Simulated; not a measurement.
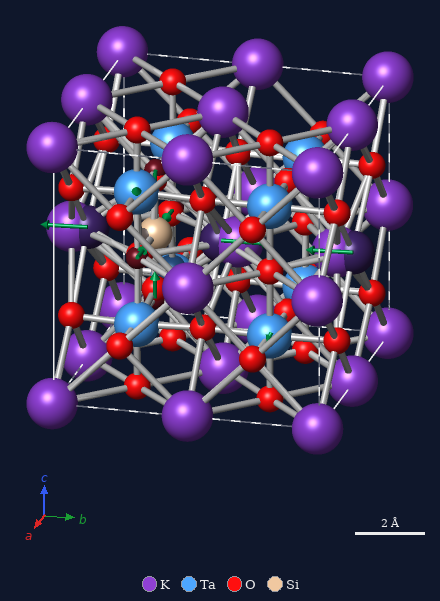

A relaxation of a defect cell of composition K8Ta8O24Si. The starting structure is drawn faded, the final one solid; green arrows show the displacements, 3 times their true length.

Style: ball-and-stick. Shown: the cell of the calculation (origin shifted), from a free direction.

Method: DFT, PBEsol, PAW, plane waves. (plane-wave cutoff 420 eV; k-point mesh 1 × 1 × 1; mesh shifted by (0.25, 0.25, 0.25); no spin polarisation; atoms relaxed in a fixed cell; force threshold 0.03 eV/Å; at most 80 steps)

> Atoms of which element are displaced furthest, and by how much?

Potassium: up to 0.50 Å, against 0.30 Å for oxygen.

> What happened in the run?

The energy falls by 6.001 eV per cell of the calculation in 14 geometry steps. Largest force component: 10 eV/Å at the start, 0.029 eV/Å at the end. The atom that moves furthest is a K atom (0.50 Å along +b). Largest moves by element: K 0.50 Å, O 0.30 Å, Ta 0.14 Å, Si 0.09 Å. The cell doesn't change. Some distances before and after: K–K 3.947 → 2.970 Å, K–Si 1.979 → 2.500 Å, K–Si 2.047 → 2.501 Å, K–Ta 3.458 → 3.888 Å. Bond angles that change, for instance: O–Ta–O 90.3° → 69.5°, O–Ta–O 89.7° → 69.5°, O–Ta–O 90.8° → 71.4°. The run took 74 s on 7 threads of Arm Neoverse-V2, peak memory 1.1 GiB.

Limits of the set-up: the periodic images lie only 8.0 Å apart, so the values are limited by the cell's size.
